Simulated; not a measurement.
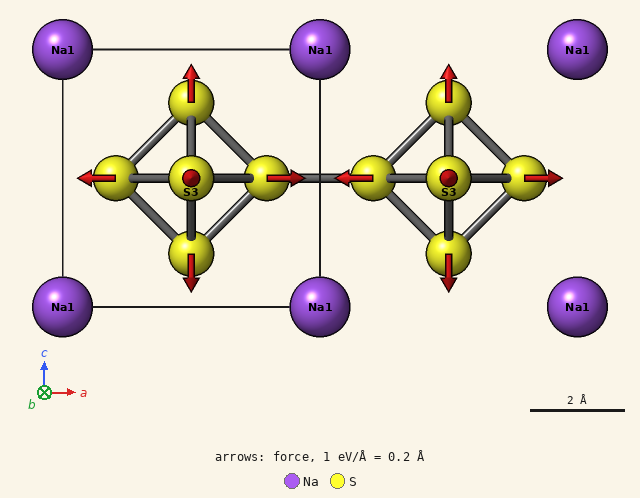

Starting geometry of solid NaS6 (a generated structure, set up in Pm-3m) (coarse preliminary run) with the computed forces as red arrows. Style: ball-and-stick. Shown: the cell of the calculation, repeated 2 × 1 × 1 with one cell outlined, along the b axis.

Theory: DFT PBE, scalar-relativistic, plane waves, PAW. Settings: plane-wave cutoff 420 eV; k-point mesh 4 × 4 × 4; occupations gaussian; smearing width 0.1 eV; no spin polarisation; cell and atoms relaxed; force threshold 0.04 eV/Å; at most 70 steps.

### Is this structure relaxed? If not, where do the atoms go?

It isn't relaxed: the largest force vector, on S atoms, is 4.22 eV/Å. The atoms end up moving mostly along the starting forces (cosine between the two patterns 1.00). After 6 accepted moves (7 points after the start) the energy has fallen by 886 meV per atom. Largest force component: 4.2 eV/Å at the start, 0.032 eV/Å at the end. Pressure: 17.59 GPa at the start and 0.33 GPa at the end. At 1 point the geometry stayed and the basis and grid were re-selected for the new cell (energy shift of 8.5 meV per atom at most each time). The largest moves relative to the cell, 0.33 Å, are those of S atoms. Na stays in place. Cell: a = b = c 5.489 → 6.310 Å (+15.0 %). Volume +51.9 %. Among the contacts that change: S–S 2.274 → 3.076 Å, S–S 2.272 → 1.961 Å. Near contacts open: S–S (2.27 → 3.08 Å). The space group stays Pm-3m (No. 221). The run took 29 s on 1 thread of Arm Neoverse V1 (shared host), peak memory 0.44 GiB.
